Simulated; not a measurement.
Input file:

```
crystal:
  periodic: [false, false, false]
  atoms:
    - symbol: C
      position_ang: [-1.735462, -0.592890, -0.062634]
    - symbol: C
      position_ang: [1.623844, -0.358617, 1.061555]
    - symbol: O
      position_ang: [0.772207, 0.271887, -2.130945]
    - symbol: O
      position_ang: [-0.163825, 2.366982, 0.229625]
    - symbol: Zr
      position_ang: [0.152020, 0.560515, -0.337529]
    - symbol: H
      position_ang: [-2.080130, -0.529436, 0.986200]
    - symbol: H
      position_ang: [-1.576096, -1.661912, -0.296271]
    - symbol: H
      position_ang: [-2.563840, -0.237997, -0.701530]
    - symbol: H
      position_ang: [1.263684, -0.291441, 2.104926]
    - symbol: H
      position_ang: [2.619451, 0.118929, 1.027438]
    - symbol: H
      position_ang: [1.766124, -1.429987, 0.827203]
    - symbol: H
      position_ang: [1.071553, 0.329699, -3.036987]
    - symbol: H
      position_ang: [-0.260293, 3.313772, 0.321004]
basis:
  gaussian: {orbitals: def2-SVPD}
total_charge: 0
hamiltonian: {xc: pbe0}
output: {forces: true, orbitals: {seedname: orbitals}}
```

Run with:

```sh
dft run input.yaml --threads 2 --pin off --max-ram 6090MiB --events-out events.jsonl --progress --plain --runs-dir runs
```

Geometry: PBE0-D4/def2-SVP; core potentials replace the inner electrons of Zr.

These are results of isolated molecule in a Gaussian basis; Kohn-Sham density functional theory, functional PBE0, not measurements.

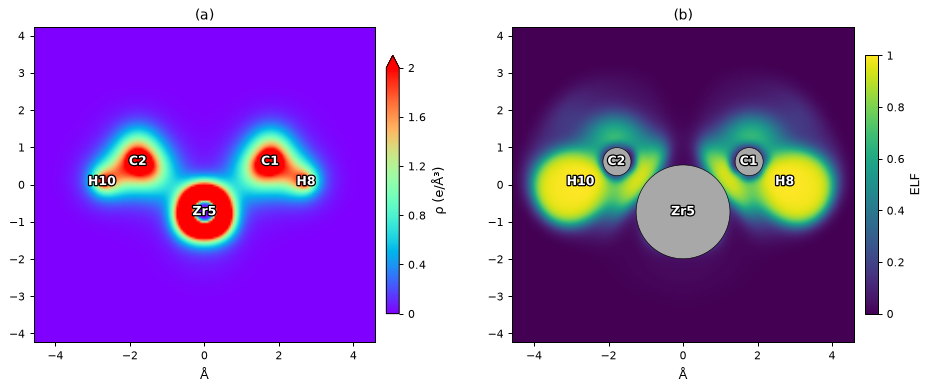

C₂H₈O₂Zr. (a) electron density; (b) ELF on the plane of atoms Zr5, C1 and H8. Grey discs cover the atomic cores in the ELF map.

### What does the map show?

The plane passes through C, Zr and H nuclei.
C–Zr (2.23 Å): ρ at the midpoint is about 0.69 e/Å³; the ELF peaks at about 0.95 in the valence shell of C, 0.7 Å from its nucleus, and is about 0.50 at the midpoint.
C–H (1.10 Å): ρ at the midpoint is about 1.8 e/Å³; the ELF climbs to about 1 towards the hydrogen, as it does in any bond to H: a covalent bond by its length.

Cost: the run behind this (13 atoms in its input) took 7.5 s (wall time) on 2 threads of Arm Neoverse V1. The host was shared, so the time is rough. The program was a development build.
